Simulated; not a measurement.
# Calculations on SiNH4F and related structures

Part 1: Relaxation

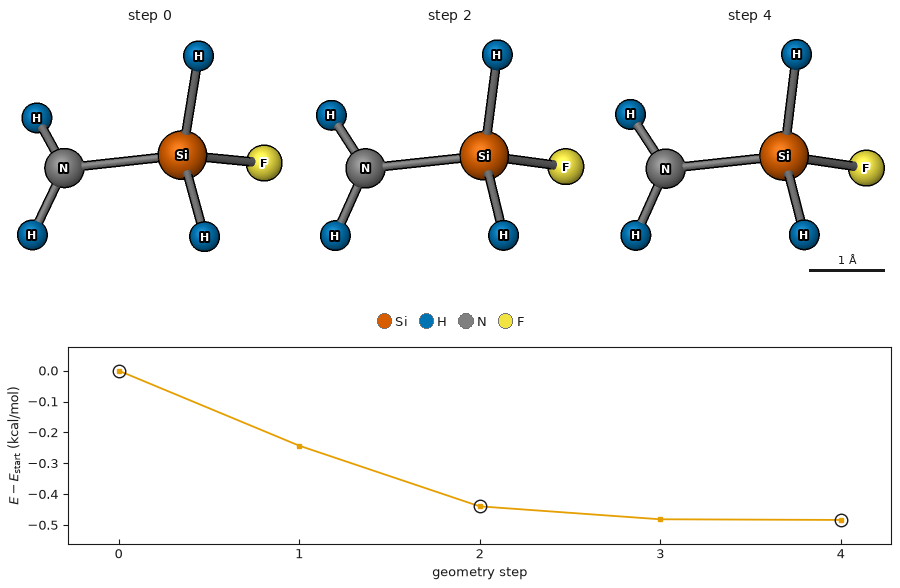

Frames of a relaxation of SiNH4F, marked on the history of the run. Style: ball-and-stick. Shown at a tilt.

It is one of the separated products of a reaction.

Method: RKS PBE0-D4/def2-TZVP. (force threshold 0.005 eV/Å; at most 200 steps)

Question: Describe the path.

Answer: The atom that moves furthest after the best rigid fit is an H atom (0.17 Å). By element the largest moves are H 0.17 Å, F 0.08 Å, Si 0.03 Å, N 0.02 Å. Near-neighbour distances that change, for instance: F–Si 1.620 → 1.605 Å, N–Si 1.690 → 1.696 Å. Among the angles between lasting bonds that change: Si–N–H 118.8° → 122.0°, H–Si–N 111.0° → 108.4°. After 4 geometry steps the energy has fallen by 0.48 kcal/mol. Largest force component: 0.57 eV/Å at the start, 0.0047 eV/Å at the end. The run took 5 s on 4 threads of Arm Neoverse V2, on a shared host. From step 0 to 2: an H atom moves most (0.13 Å), energy −0.44 kcal/mol. From step 2 to 4: an H atom moves most (0.04 Å), energy −0.04 kcal/mol.

| step | E − E(0), kcal/mol | largest force component, eV/Å |
| --- | --- | --- |
| 0 | 0.00 | 0.5736 |
| 1 | -0.24 | 0.3509 |
| 2 | -0.44 | 0.1824 |
| 3 | -0.48 | 0.0181 |
| 4 | -0.48 | 0.0047 |

Part 2: Relaxation

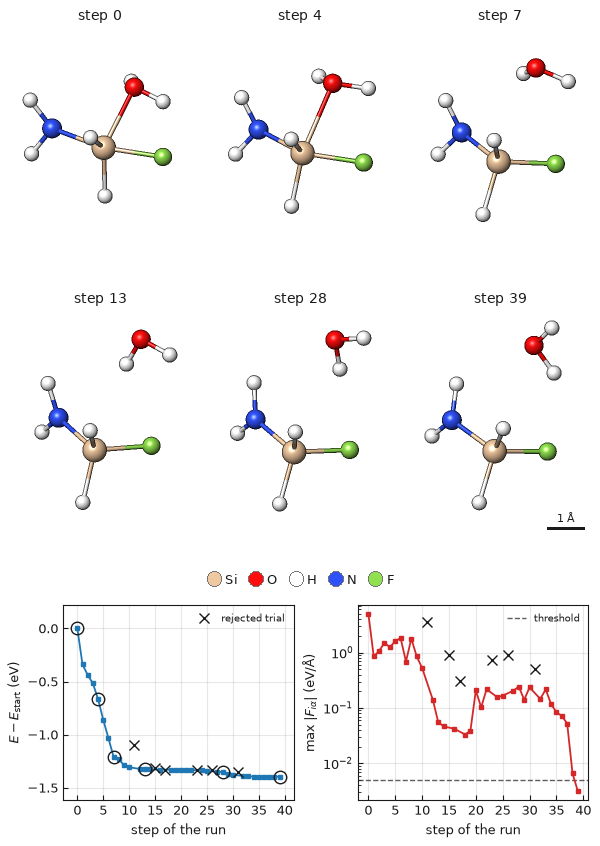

Frames of a relaxation of SiNH$_{6}$OF (started from a transition state, displaced along its imaginary mode), marked on the history of the run. Style: ball-and-stick. Shown at a tilt.

The calculation used RKS PBE0-D4/def2-TZVP.

Input
```yaml
crystal:
  periodic: [false, false, false]
  atoms:
    - {symbol: Si, position_ang: [-0.629895, -0.126691, -0.209626]}
    - {symbol: O, position_ang: [0.780610, -0.951291, 0.827060]}
    - {symbol: H, position_ang: [-0.789669, -0.028626, -1.679255]}
    - {symbol: H, position_ang: [-1.690183, 0.044460, 0.805341]}
    - {symbol: N, position_ang: [0.323090, 1.383028, -0.127711]}
    - {symbol: H, position_ang: [0.515316, -1.736538, 0.490625]}
    - {symbol: F, position_ang: [-0.931364, -1.776164, -0.388189]}
    - {symbol: H, position_ang: [1.657013, -0.752136, 0.466147]}
    - {symbol: H, position_ang: [0.284309, 2.025594, -0.902541]}
    - {symbol: H, position_ang: [0.480774, 1.918363, 0.718048]}
basis:
  gaussian: {orbitals: def2-TZVP}
hamiltonian: {xc: pbe0, dispersion: d4}
relax: {f_tol: 0.005, max_steps: 200}
```

Command:
```bash
dft run in.yaml --threads 4 --pin off --events-out ev --progress --plain --max-ram 9574MiB
```

What happens along the run?

Over 33 accepted moves (39 points after the start) the energy falls by 1.395 eV. Largest force component: 5 eV/Å at the start, 0.0031 eV/Å at the end. The line search rejected the trial steps at points 11, 15, 17, 23, 26, 31 of the run, counted from 0. The atom that moves furthest after the best rigid fit is H6 (1.61 Å). Largest moves by element: H 1.61 Å, F 1.15 Å, O 0.73 Å, Si 0.62 Å, N 0.28 Å. Near-neighbour distances that change, for instance: Si1–H6 2.096 → 3.736 Å, Si1–O2 1.935 → 3.213 Å, Si1–N5 1.787 → 1.690 Å, Si1–F7 1.686 → 1.620 Å. Bonds break, among them: Si1–O2 (1.93 → 3.21 Å). Bond angles that change, for instance: N5–Si1–F7 157.9° → 113.9°, H3–Si1–F7 86.6° → 106.0°, H3–Si1–N5 92.7° → 108.4°. The run took 63 s on 4 threads of Arm Neoverse V2 (shared host). From step 0 to 4: H3 moves most (0.60 Å), energy −0.666 eV. From step 4 to 7: H3 moves most (0.46 Å), energy −0.544 eV. From step 7 to 13: O2 moves most (0.50 Å), energy −0.118 eV. From step 13 to 28: H6 moves most (0.49 Å), energy −0.026 eV. From step 28 to 39: H8 moves most (0.52 Å), energy −0.042 eV.

```json
{"step": "0", "E − E(0), eV": "0.0000", "largest force component, eV/Å": "5.0497", "note": ""}
{"step": "1", "E − E(0), eV": "-0.3389", "largest force component, eV/Å": "0.8555", "note": ""}
{"step": "2", "E − E(0), eV": "-0.4379", "largest force component, eV/Å": "1.0652", "note": ""}
{"step": "3", "E − E(0), eV": "-0.5169", "largest force component, eV/Å": "1.4999", "note": ""}
{"step": "4", "E − E(0), eV": "-0.6656", "largest force component, eV/Å": "1.2487", "note": ""}
{"step": "5", "E − E(0), eV": "-0.8601", "largest force component, eV/Å": "1.6070", "note": ""}
{"step": "6", "E − E(0), eV": "-1.0336", "largest force component, eV/Å": "1.8308", "note": ""}
{"step": "7", "E − E(0), eV": "-1.2092", "largest force component, eV/Å": "0.6876", "note": ""}
{"step": "8", "E − E(0), eV": "-1.2282", "largest force component, eV/Å": "1.7900", "note": ""}
{"step": "9", "E − E(0), eV": "-1.2894", "largest force component, eV/Å": "0.8495", "note": ""}
{"step": "10", "E − E(0), eV": "-1.3056", "largest force component, eV/Å": "0.5303", "note": ""}
{"step": "12", "E − E(0), eV": "-1.3223", "largest force component, eV/Å": "0.1407", "note": ""}
{"step": "13", "E − E(0), eV": "-1.3268", "largest force component, eV/Å": "0.0556", "note": ""}
{"step": "15", "E − E(0), eV": "-1.3136", "largest force component, eV/Å": "0.8867", "note": "rejected"}
{"step": "16", "E − E(0), eV": "-1.3285", "largest force component, eV/Å": "0.0421", "note": ""}
{"step": "18", "E − E(0), eV": "-1.3295", "largest force component, eV/Å": "0.0331", "note": ""}
{"step": "19", "E − E(0), eV": "-1.3302", "largest force component, eV/Å": "0.0389", "note": ""}
{"step": "21", "E − E(0), eV": "-1.3314", "largest force component, eV/Å": "0.1025", "note": ""}
{"step": "22", "E − E(0), eV": "-1.3326", "largest force component, eV/Å": "0.2177", "note": ""}
{"step": "24", "E − E(0), eV": "-1.3345", "largest force component, eV/Å": "0.1563", "note": ""}
{"step": "25", "E − E(0), eV": "-1.3416", "largest force component, eV/Å": "0.1666", "note": ""}
{"step": "27", "E − E(0), eV": "-1.3469", "largest force component, eV/Å": "0.2055", "note": ""}
{"step": "28", "E − E(0), eV": "-1.3530", "largest force component, eV/Å": "0.2428", "note": ""}
{"step": "30", "E − E(0), eV": "-1.3783", "largest force component, eV/Å": "0.2349", "note": ""}
{"step": "31", "E − E(0), eV": "-1.3511", "largest force component, eV/Å": "0.5122", "note": "rejected"}
{"step": "33", "E − E(0), eV": "-1.3919", "largest force component, eV/Å": "0.2157", "note": ""}
{"step": "34", "E − E(0), eV": "-1.3935", "largest force component, eV/Å": "0.1182", "note": ""}
{"step": "36", "E − E(0), eV": "-1.3943", "largest force component, eV/Å": "0.0719", "note": ""}
{"step": "37", "E − E(0), eV": "-1.3944", "largest force component, eV/Å": "0.0523", "note": ""}
{"step": "39", "E − E(0), eV": "-1.3945", "largest force component, eV/Å": "0.0031", "note": ""}
```

Part 3: Reaction

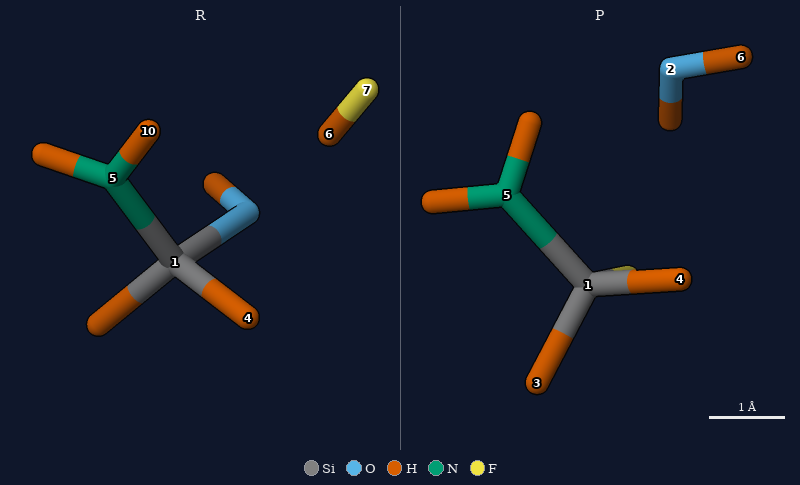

Reactant (R) and product (P) of one elementary step of SiNH₆OF. The picture is a stick view, seen at a tilt.

Stationary points at PBE0-D4/def2-TZVP, single-point energies with B2PLYP, PBE-D4, BHLYP-D4 (def2-TZVPP where no basis is named). The energies are electronic, without zero-point or thermal terms, and both ends are the minima reached downhill from the saddle, with any fragments still in contact.

R:
```xyz
10

Si   -0.5610    0.1735   -0.6804
O     0.2599   -1.2664   -0.4260
H    -0.5258    0.4654   -2.1339
H    -1.9019   -0.1433   -0.1537
N     0.0720    1.5358    0.1082
H     0.3540   -1.5802    1.2069
F     0.3732   -1.5778    2.1506
H     1.1096   -1.3673   -0.8606
H     0.7471    2.1435   -0.3232
H     0.0729    1.6167    1.1121
```

P:
```xyz
10

Si   -0.9860    0.1435   -0.6514
O     1.3390   -0.9412    1.2833
H    -1.8337    0.6090   -1.7724
H    -1.7665   -0.2865    0.5279
N     0.0900    1.3818   -0.2465
H     1.0617   -1.5319    1.9869
F    -0.2646   -1.2109   -1.1696
H     1.1872   -1.4280    0.4665
H     0.4307    2.0322   -0.9339
H     0.7422    1.2320    0.5091
```

**Predict the saddle point between them and the barrier.**

Counted by bonded pieces, R holds HF + SiH₅NO and P holds H₂O + SiH₄NF. From R over the saddle to P, bonds form: Si1–F7 (3.46 → 1.97 → 1.62 Å), O2–H6 (1.67 → 1.10 → 0.96 Å). Bonds break: Si1–O2 (1.68 → 1.83 → 3.21 Å), H6–F7 (0.94 → 1.27 → 3.44 Å). The saddle has one imaginary mode, 574i cm⁻¹. With B2PLYP the barrier is 108.4 kJ/mol from R and 142.2 kJ/mol from P, and P lies 33.8 kJ/mol below R.

```csv
level,barrier from R (kJ/mol),barrier from P (kJ/mol),P less R (kJ/mol)
B2PLYP,108.4,142.2,−33.8
PBE-D4,86.1,116.0,−29.8
BHLYP-D4,119.2,155.0,−35.8
```

Saddle geometry:

```xyz
10

Si   -0.5385   -0.0340   -0.1596
O     0.7608   -0.9281    0.7686
H    -0.7593   -0.0729   -1.6222
H    -1.6730    0.0285    0.7801
N     0.3373    1.4665   -0.1176
H     0.2584   -1.8205    0.3605
F    -0.8155   -1.9846   -0.2882
H     1.6499   -0.7197    0.4634
H     0.2845    2.0773   -0.9157
H     0.4955    1.9875    0.7306
```

The saddle point in the same view, with dashed sticks for the bonds that form or break:

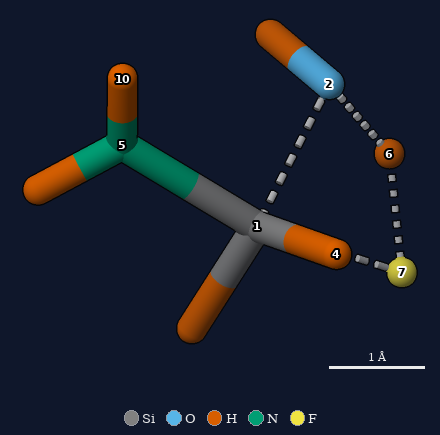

Part 4: Reaction

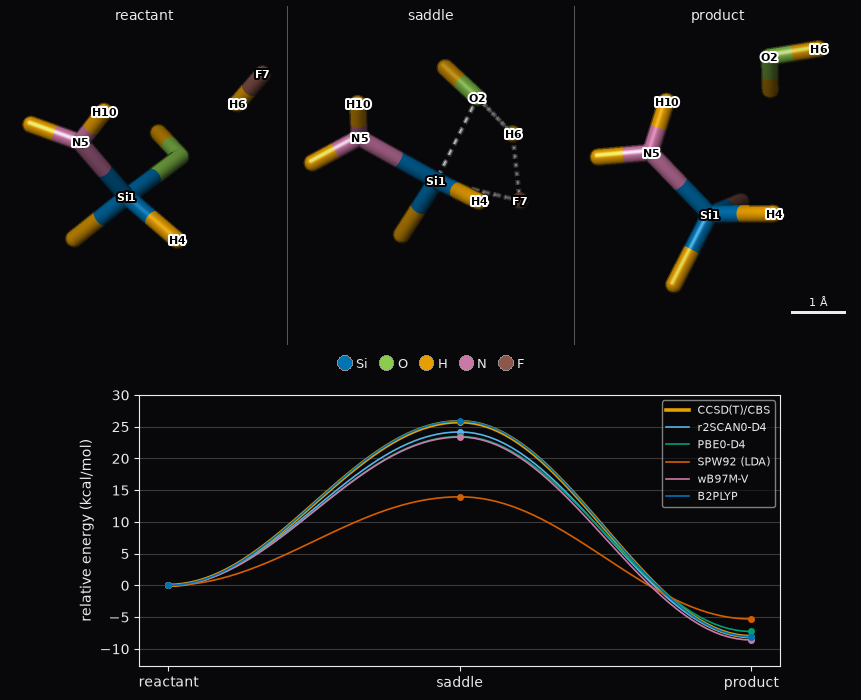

A reaction step of SiNH6OF, with its energy diagram. Style: stick. Shown at a tilt. Dashed sticks mark bonds that form or break.

Stationary points at PBE0-D4/def2-TZVP, single-point energies with CCSD(T)/CBS, r2SCAN0-D4, PBE0-D4, SPW92 (LDA), wB97M-V, B2PLYP (def2-TZVPP where no basis is named). The energies are electronic, without zero-point or thermal terms, and both ends are the minima reached downhill from the saddle, with any fragments still in contact. CCSD(T)/CBS stands for a frozen-core estimate: MP2 correlation extrapolated from def2-TZVPP and def2-QZVPP, CCSD(T) minus MP2 from the smaller set.

### What happens, and what does it cost?

Counted by bonded pieces, the reactant holds HF + SiH₅NO and the product holds H₂O + SiH₄NF. From the reactant over the saddle to the product, bonds form: F–Si (3.46 → 1.97 → 1.62 Å), H–O (1.67 → 1.10 → 0.96 Å). Bonds break: O–Si (1.68 → 1.83 → 3.21 Å), F–H (0.94 → 1.27 → 3.44 Å). The saddle has one imaginary mode, 574i cm⁻¹. With CCSD(T)/CBS the barrier is 25.8 kcal/mol from the reactant and 33.9 kcal/mol from the product, and the product lies 8.1 kcal/mol below the reactant.

| level | barrier from the reactant (kcal/mol) | barrier from the product (kcal/mol) | the product less the reactant (kcal/mol) |
| --- | --- | --- | --- |
| CCSD(T)/CBS | 25.8 | 33.9 | −8.1 |
| r2SCAN0-D4 | 24.2 | 32.3 | −8.1 |
| PBE0-D4 | 23.5 | 30.7 | −7.3 |
| SPW92 (LDA) | 14.0 | 19.3 | −5.3 |
| wB97M-V | 23.4 | 32.0 | −8.6 |
| B2PLYP | 25.9 | 34.0 | −8.1 |

Against CCSD(T)/CBS, B2PLYP comes closest on the barrier from the reactant (+0.1 kcal/mol) and SPW92 (LDA) misses most (−11.8 kcal/mol).

Part 5: Path

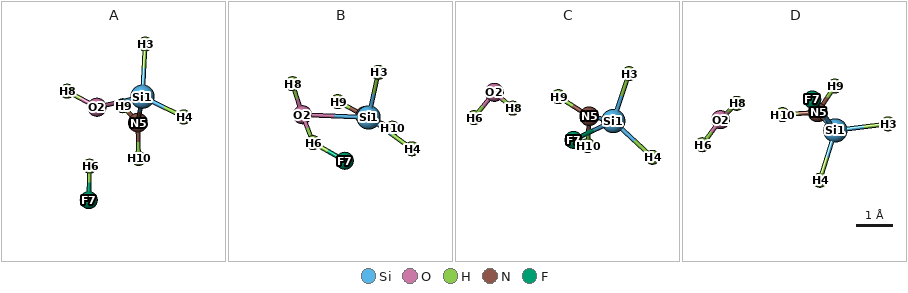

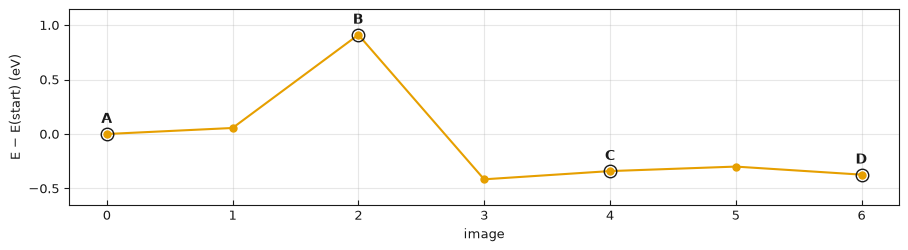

A nudged-elastic-band calculation for SiNH₆OF. Images are numbered from 0 (start) to 6 (end). Frames A to D are images 0, 2, 4, 6. The picture is a ball-and-stick view, seen from a free direction.

Computed with RKS PBE0-D4/def2-SVP. Settings: 5 movable images; climbing image.

**Read off the barrier and say what moves.**

The path has more than one stage, and so few images may leave a stage unresolved. Breaking: H6–F7 (0.94 → 1.10 at the top → 3.44 Å), Si1–O2 (1.68 → 1.86 at the top → 3.21 Å). Forming: O2–H6 (1.67 → 1.24 at the top → 0.96 Å), Si1–F7 (3.46 → 2.06 at the top → 1.62 Å). Relative to the start the highest point is image 2 at +0.91 eV and the end lies at −0.37 eV, but the profile dips to −0.42 eV at image 3 on the way, so the process runs in steps. The band converged in 25 iterations. The largest component of the band force went from 6.2 to 0.044 eV/Å. The climbing image converged on the top of the path. The largest force component is 0.53 eV/Å at the start and 0.78 eV/Å at the end; unless such forces sit on atoms held in place, that end is no minimum, and the barrier measured from it can be far off.

The run took 2.3 min on 4 threads of Arm Neoverse V2, with other jobs on the host.
